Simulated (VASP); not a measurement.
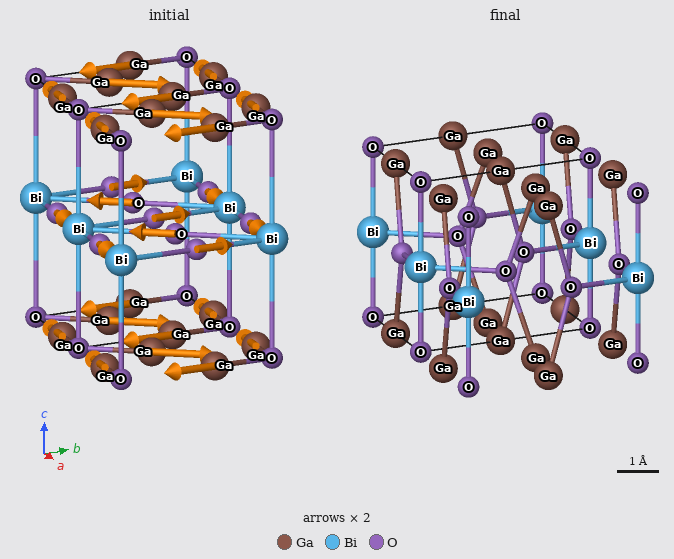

The structure of solid Ga3BiO4 (a generated structure, set up in P-62m) before (left) and after (right) a relaxation, at one scale. The orange arrows give the displacements (the part carried along by the change of the cell is left out), 2 times their true length.

The picture is a ball-and-stick view of the cell of the calculation, repeated 2 × 1 × 1 with one cell outlined, seen slightly off an axis.

The run lets cell and atoms move.

Level of theory: Kohn-Sham DFT of a periodic cell, PBE, VASP PAW PBE potentials, recommended (VASP).

The input:
```
SYSTEM = Ga3BiO4
ALGO = Fast ; EDIFF = 1E-4
EDIFFG = -0.08 ; ENCUT = 520
GGA = PE ; IBRION = 2
ISIF = 3 ; ISMEAR = 0
LASPH = .TRUE. ; LCHARG = .FALSE.
LREAL = .FALSE. ; LWAVE = .FALSE.
NELM = 60 ; NSW = 24
PREC = Normal ; SIGMA = 0.15
```

Launched with:
```bash
cat potpaw_PBE.64/Ga_d/POTCAR potpaw_PBE.64/Bi_d/POTCAR potpaw_PBE.64/O/POTCAR > POTCAR
mpirun -np 1 vasp_std > vasp.out
```

Summarise the run.

Answer. The relaxation stopped without meeting its thresholds, so the last structure isn't shown to be converged. The largest moves relative to the cell, 0.84 Å, are those of Ga atoms. By element the largest moves are Ga 0.84 Å, O 0.60 Å. Bi stays in place. The volume changes by −10.3 %, with a = b 4.979 → 5.588 Å (+12.2 %), c 5.909 → 4.211 Å (−28.7 %). Some distances before and after: Ga–O 1.881 → 2.954 Å, Bi–O 2.488 → 3.392 Å, Bi–O 2.955 → 2.105 Å, Ga–O 3.017 → 2.238 Å. New bonds form, among them: Ga–O (3.02 → 2.24 Å). Bonds break, among them: Bi–O (2.49 → 3.39 Å), Ga–O (1.88 → 2.95 Å). The space group stays P-62m (No. 189). Over 23 geometry steps the energy falls by 435 meV per atom. The largest force component goes from 1.3 to 0.98 eV/Å. Pressure: 1.87 GPa at the start and 1.29 GPa at the end. At step 5 the optimiser overshot: the energy rose above the start, and later steps came back. The volume changes by over a tenth within one run on a fixed set of plane waves, so the end point should be relaxed again from the new cell.

Time and hardware: the PBE cell relaxation behind this (8 atoms in its input) lasted 4.2 min of wall time on one MPI rank of Intel Xeon 6975P-C (Granite Rapids). The host was shared, so the time is rough.
